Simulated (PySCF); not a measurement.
**NMR shielding calculation of C$_{6}$H$_{11}$N**

System: C$_{6}$H$_{11}$N.
Method: GIAO PBE0/pcSseg-1 NMR shielding, non-relativistic, gas phase (PySCF 2.14.0).

The geometry comes from this level: GFN2-xTB, MD frame at 625 fs, 400 K. It belongs to a series of runs on one base structure; here: MD frame at 625 fs, 400 K. Figures and captions count atoms from 1; the log counts them from 0 in places.

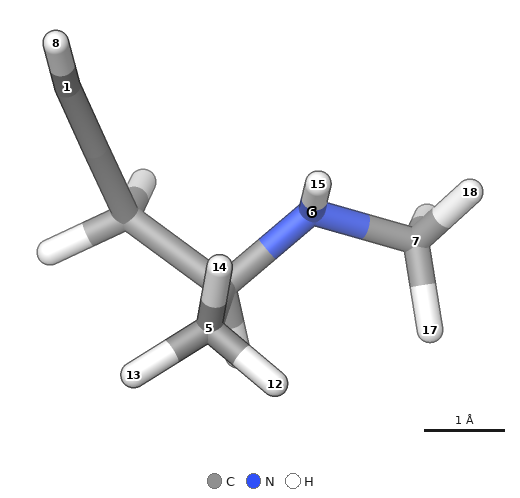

The structure as given in the input (stick view, seen at a tilt; atoms are numbered from 1 in the order of the input).

Input:
```
{"job": {"kind": "nmr", "xc": "PBE0", "basis": "pcSseg-1", "pop": false}, "charge": 0, "multiplicity": 1}
C     -2.086100    -0.672300     1.715400
C     -1.603600    -0.557400     0.610700
C     -1.069900    -0.350700    -0.729300
C      0.422200    -0.671300    -0.835800
C      0.686600    -1.918600    -0.051100
N      1.057100     0.410400    -0.094300
C      2.300400     1.012500    -0.599400
H     -2.302600    -0.846300     2.699400
H     -1.214100     0.607100    -1.241200
H     -1.789700    -0.961300    -1.257200
H      0.841300    -0.833300    -1.813300
H      1.751200    -2.209900    -0.163800
H      0.105800    -2.847900    -0.338000
H      0.634800    -1.820000     1.084700
H      1.141100     0.141300     0.871800
H      2.128200     1.944100    -1.305600
H      2.910600     0.284900    -1.198300
H      2.759400     1.378600     0.326800
```

The first line tells a small driver script what to run in PySCF; the rest is the geometry in Å.

Machine: 1 CPU thread, shared host.

Command:
```bash
OMP_NUM_THREADS=1 python <driver script> task.json out
```

What the program printed:
```
coarse grid: 14400 points
cycle   1  E = -289.4045973010  dE =  7.006e-01  |g| = 4.475e-01  |ddm| = 3.737e+00
cycle   2  E = -289.4033510421  dE =  1.246e-03  |g| = 4.676e-01  |ddm| = 1.012e+00
cycle   3  E = -289.4564630301  dE = -5.311e-02  |g| = 6.823e-02  |ddm| = 5.378e-01
cycle   4  E = -289.4572891447  dE = -8.261e-04  |g| = 2.655e-02  |ddm| = 7.986e-02
cycle   5  E = -289.4574257073  dE = -1.366e-04  |g| = 9.746e-03  |ddm| = 2.634e-02
cycle   6  E = -289.4574420132  dE = -1.631e-05  |g| = 5.023e-03  |ddm| = 1.055e-02
cycle   7  E = -289.4574481475  dE = -6.134e-06  |g| = 8.015e-04  |ddm| = 3.851e-03
final grid: 137336 points
cycle   8  E = -289.4991857218  dE = -4.987e-05  |g| = 7.370e-03  |ddm| = 5.773e-02
cycle   9  E = -289.4991826068  dE =  3.115e-06  |g| = 8.258e-03  |ddm| = 1.531e-02
cycle  10  E = -289.4992000214  dE = -1.741e-05  |g| = 8.089e-04  |ddm| = 8.085e-03
cycle  11  E = -289.4992001377  dE = -1.163e-07  |g| = 4.231e-04  |ddm| = 1.091e-03
cycle  12  E = -289.4992001740  dE = -3.636e-08  |g| = 1.738e-04  |ddm| = 3.625e-04
cycle  13  E = -289.4992001813  dE = -7.298e-09  |g| = 3.380e-05  |ddm| = 1.424e-04
cycle  14  E = -289.4992001816  dE = -2.312e-10  |g| = 9.944e-06  |ddm| = 3.164e-05
```

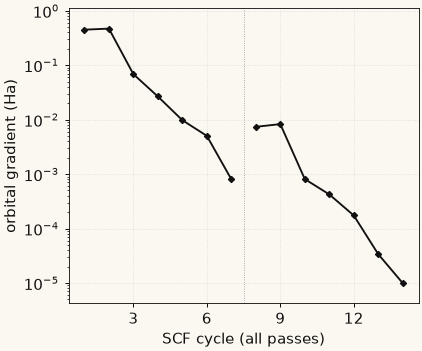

Convergence of the self-consistent field: orbital gradient against the SCF cycle. The dotted line marks the change from a coarse to the final integration grid. The first 7 cycles use a coarse grid, the final grid takes over at cycle 8, and the field converges after 14 cycles in all.

```
converged SCF energy = -289.4992001816

GIAO shielding tensors (ppm)
atom      isotropic    diamagn.    paramagn.     s11        s22        s33       span
  0 C      108.151     263.580    -155.429     27.416     42.473    254.565    227.149
  1 C       95.128     266.183    -171.054     -3.837     -0.830    290.052    293.888
  2 C      157.855     239.316     -81.461    140.874    150.067    182.623     41.748
  3 C      138.413     244.674    -106.261    111.886    135.909    167.444     55.558
  4 C      155.591     245.954     -90.362    125.555    157.927    183.292     57.737
  5 N      200.688     324.087    -123.399    139.111    203.391    259.562    120.451
  6 C      140.659     242.760    -102.101    110.523    133.819    177.636     67.112
  7 H       30.954      36.382      -5.428     25.493     25.563     41.805     16.312
  8 H       28.830      27.993       0.836     24.062     27.674     34.752     10.690
  9 H       29.310      26.817       2.493     23.364     28.488     36.078     12.715
 10 H       29.668      32.002      -2.335     27.223     27.614     34.167      6.944
 11 H       29.666      29.371       0.295     25.939     27.992     35.067      9.127
 12 H       29.485      27.843       1.642     25.210     26.149     37.095     11.886
 13 H       29.064      30.206      -1.142     25.893     28.623     32.676      6.783
 14 H       31.655      36.830      -5.175     22.468     34.739     37.757     15.289
 15 H       27.103      26.565       0.538     22.190     25.383     33.736     11.547
 16 H       28.263      27.515       0.748     22.996     27.478     34.316     11.320
 17 H       28.267      28.048       0.219     23.588     25.948     35.265     11.677
```

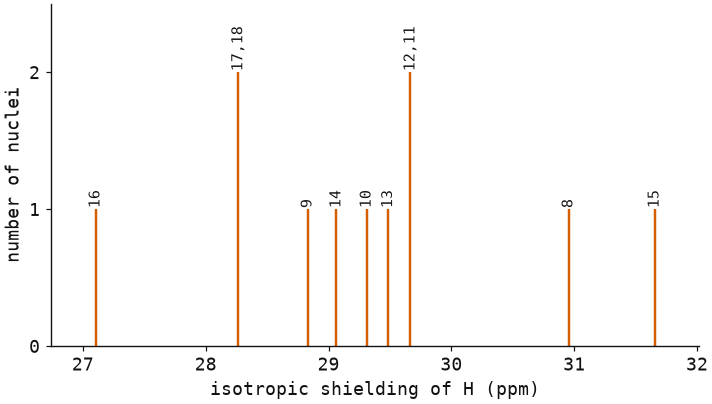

Isotropic shieldings of the hydrogen nuclei in this fixed geometry, labelled by atom number; shielding grows to the right, so chemical shift grows to the left. The least shielded is H16 (27.1 ppm), the most shielded H15 (31.7 ppm).

Results in brief:

- outcome: converged
- total energy: −289.499200 hartree
- HOMO: −6.12 eV
- LUMO: 0.88 eV
- dipole moment: 1.68 D
- isotropic shielding, C: 95.1 to 157.9 ppm
- isotropic shielding, N: 200.7 ppm
- isotropic shielding, H: 27.1 to 31.7 ppm
- wall time: 56 s
- peak memory: 0.81 GiB

Hardware used: one thread of Intel Xeon at 2.5 GHz. The machine was shared with other jobs.
